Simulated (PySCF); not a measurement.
**Run report: C5H10O2, NMR shielding calculation**

System: C5H10O2, SMILES CCCCC(=O)O.
Method: GIAO PBE0/pcSseg-1 NMR shielding, non-relativistic, IEF-PCM chloroform (PySCF 2.14.0).

The geometry comes from this level: PBE0-D3(BJ)/def2-SVP. Figures and captions count atoms from 1; the log counts them from 0 in places.

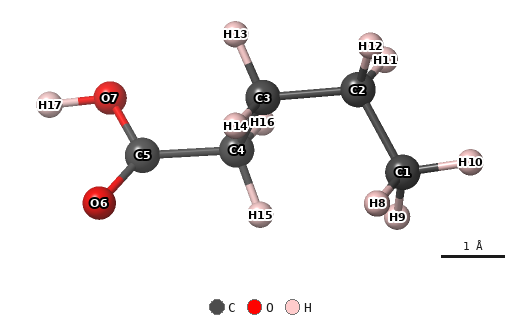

Figure 1. The structure as given in the input (ball-and-stick view, seen at a tilt; atoms are numbered from 1 in the order of the input).

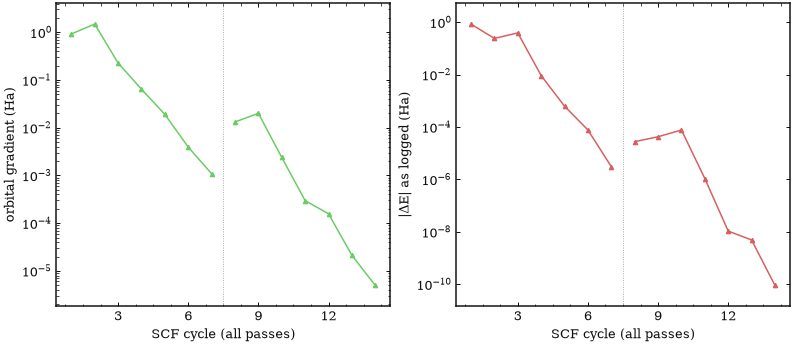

Figure 2. Convergence of the self-consistent field: orbital gradient and size of the energy change against the SCF cycle. The dotted line marks the change from a coarse to the final integration grid. The first 7 cycles use a coarse grid, the final grid takes over at cycle 8, and the field converges after 14 cycles in all.

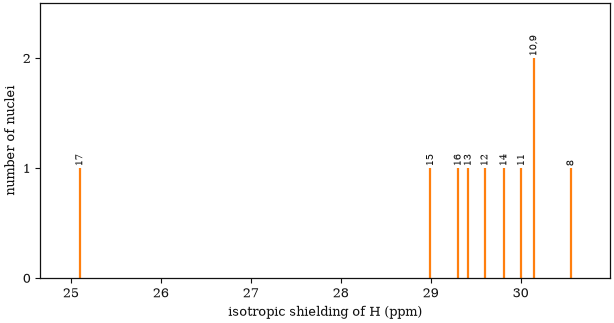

Figure 3. Isotropic shieldings of the hydrogen nuclei in this fixed geometry, labelled by atom number; shielding grows to the right, so chemical shift grows to the left. The least shielded is H17 (25.1 ppm), the most shielded H8 (30.6 ppm).

These pictures come from the run below.

### Input file
```
{"job": {"xc": "PBE0", "basis": "pcSseg-1", "solvent": "chloroform", "kind": "nmr", "pop": false}, "charge": 0, "multiplicity": 1}
C      2.241910    -0.618855     0.081129
C      1.484513     0.694058     0.211877
C      0.041510     0.546339     0.682804
C     -0.850299    -0.225841    -0.293241
C     -2.248977    -0.337188     0.244070
O     -2.616209    -1.147150     1.054485
O     -3.063590     0.611349    -0.243493
H      2.239636    -1.175754     1.032129
H      1.804220    -1.275779    -0.686599
H      3.291502    -0.446581    -0.200928
H      1.498121     1.229636    -0.754029
H      2.013800     1.348880     0.924205
H     -0.393951     1.546516     0.844030
H      0.017896     0.034102     1.660034
H     -0.474296    -1.250387    -0.424567
H     -0.865524     0.275279    -1.272510
H     -3.921536     0.481076     0.189823
```

The first line tells a small driver script what to run in PySCF; the rest is the geometry in Å.

Launched with:
```bash
OMP_NUM_THREADS=1 python <driver script> task.json out
```

### Output
```
coarse grid: 13808 points
cycle   1  E = -346.3776504934  dE =  8.478e-01  |g| = 9.200e-01  |ddm| = 3.473e+00
cycle   2  E = -346.1372279369  dE =  2.404e-01  |g| = 1.483e+00  |ddm| = 1.459e+00
cycle   3  E = -346.5279224167  dE = -3.907e-01  |g| = 2.264e-01  |ddm| = 9.823e-01
cycle   4  E = -346.5371262004  dE = -9.204e-03  |g| = 6.406e-02  |ddm| = 1.680e-01
cycle   5  E = -346.5377495227  dE = -6.233e-04  |g| = 1.901e-02  |ddm| = 4.153e-02
cycle   6  E = -346.5378263945  dE = -7.687e-05  |g| = 3.926e-03  |ddm| = 1.506e-02
cycle   7  E = -346.5378294625  dE = -3.068e-06  |g| = 1.085e-03  |ddm| = 3.231e-03
final grid: 132176 points
cycle   8  E = -346.5998967192  dE = -2.757e-05  |g| = 1.318e-02  |ddm| = 2.633e-02
cycle   9  E = -346.5998542311  dE =  4.249e-05  |g| = 2.002e-02  |ddm| = 2.114e-02
cycle  10  E = -346.5999310303  dE = -7.680e-05  |g| = 2.384e-03  |ddm| = 1.281e-02
cycle  11  E = -346.5999321080  dE = -1.078e-06  |g| = 2.964e-04  |ddm| = 1.537e-03
cycle  12  E = -346.5999321187  dE = -1.066e-08  |g| = 1.573e-04  |ddm| = 2.435e-04
cycle  13  E = -346.5999321235  dE = -4.875e-09  |g| = 2.122e-05  |ddm| = 1.078e-04
cycle  14  E = -346.5999321236  dE = -8.947e-11  |g| = 4.952e-06  |ddm| = 2.136e-05
converged SCF energy = -346.5999321236

GIAO shielding tensors (ppm)
atom      isotropic    diamagn.    paramagn.     s11        s22        s33       span
  0 C      171.345     247.217     -75.872    157.139    171.302    185.595     28.456
  1 C      159.691     245.899     -86.209    152.330    156.874    169.868     17.538
  2 C      153.081     248.619     -95.539    141.900    152.327    165.015     23.115
  3 C      150.127     249.031     -98.904    134.126    143.495    172.760     38.634
  4 C        3.224     251.492    -248.268    -97.094     28.880     77.887    174.981
  5 O      -79.697     402.111    -481.808   -305.329   -199.527    265.764    571.093
  6 O      115.678     390.022    -274.343    -42.834    140.344    249.524    292.357
  7 H       30.558      29.510       1.048     26.548     28.362     36.764     10.216
  8 H       30.165      30.449      -0.284     25.495     29.894     35.106      9.611
  9 H       30.128      27.572       2.556     25.593     27.347     37.442     11.849
 10 H       30.009      30.687      -0.679     25.347     28.992     35.686     10.339
 11 H       29.603      29.536       0.067     24.246     28.357     36.206     11.960
 12 H       29.417      31.431      -2.014     24.224     29.449     34.579     10.355
 13 H       29.813      32.230      -2.416     25.556     29.732     34.151      8.595
 14 H       28.998      31.907      -2.909     24.686     30.049     32.259      7.573
 15 H       29.305      31.464      -2.158     25.118     29.361     33.437      8.319
 16 H       25.099      27.735      -2.636     19.709     22.141     33.446     13.737
```

### Results in brief

```json
{"quantity": "outcome", "value": "converged"}
{"quantity": "total energy", "value": "−346.599932 hartree"}
{"quantity": "HOMO", "value": "−8.09 eV"}
{"quantity": "LUMO", "value": "0.28 eV"}
{"quantity": "dipole moment", "value": "2.10 D"}
{"quantity": "isotropic shielding, C", "value": "3.2 to 171.3 ppm"}
{"quantity": "isotropic shielding, O", "value": "−79.7 to 115.7 ppm"}
{"quantity": "isotropic shielding, H", "value": "25.1 to 30.6 ppm"}
{"quantity": "hardware", "value": "1 CPU thread, shared host"}
{"quantity": "wall time", "value": "20 s"}
{"quantity": "peak memory", "value": "1.1 GiB"}
```

Hardware: one thread of Arm Neoverse V2. The machine was shared with other jobs.
